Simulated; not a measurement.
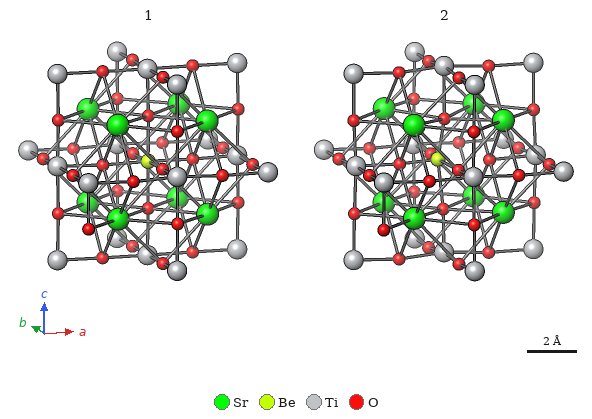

Two geometries of a defect cell of composition Sr₈BeTi₇O₂₄ (cell charge +1), drawn at one scale. One is the start of a relaxation, the other its converged end. A ball-and-stick model of the atoms within 5.8 Å of the atom that moves most (axes of the cell of the calculation (origin shifted)), seen slightly off an axis.

The calculation used DFT, PBEsol, PAW, plane waves. Set-up: plane-wave cutoff 420 eV; k-point mesh 1 × 1 × 1; mesh shifted by (0.25, 0.25, 0.25); collinear spin; atoms relaxed in a fixed cell; force threshold 0.03 eV/Å; at most 80 steps.

### Which one is relaxed?

Structure 2 is the relaxed one. The atoms of the start lie slightly off their symmetric places, so part of the fall in energy undoes that. The largest move is that of the Be atom, 0.27 Å along [−3 1 1]. By element the largest moves are Be 0.27 Å, O 0.14 Å, Ti 0.13 Å, Sr 0.08 Å. The cell stays as it was. Some distances before and after: Be–O 1.950 → 1.688 Å, Be–O 1.940 → 2.202 Å, O–Ti 1.971 → 2.206 Å, Be–O 1.925 → 1.708 Å. Bond angles that change, for instance: O–Be–O 89.1° → 101.2°, Sr–O–Be 90.6° → 101.3°, O–Be–O 91.6° → 101.2°. The energy falls by 0.336 eV per cell of the calculation in 21 geometry steps. Largest force component: 0.78 eV/Å at the start, 0.023 eV/Å at the end.

Limits of the set-up: the periodic images lie only 7.8 Å apart, so the values are limited by the cell's size; the cell is charged, on a uniform background, and energies carry no finite-size correction.

The PBEsol relaxation behind this (40 atoms in its input) needed 2.8 min of wall time on 7 threads of Arm Neoverse V2. The command was `dft run in.yaml --threads 7 --pin off --max-ram 13300MiB --runs-dir r --events-out ev --progress --plain`. The host was shared with other jobs. The program was a development build.
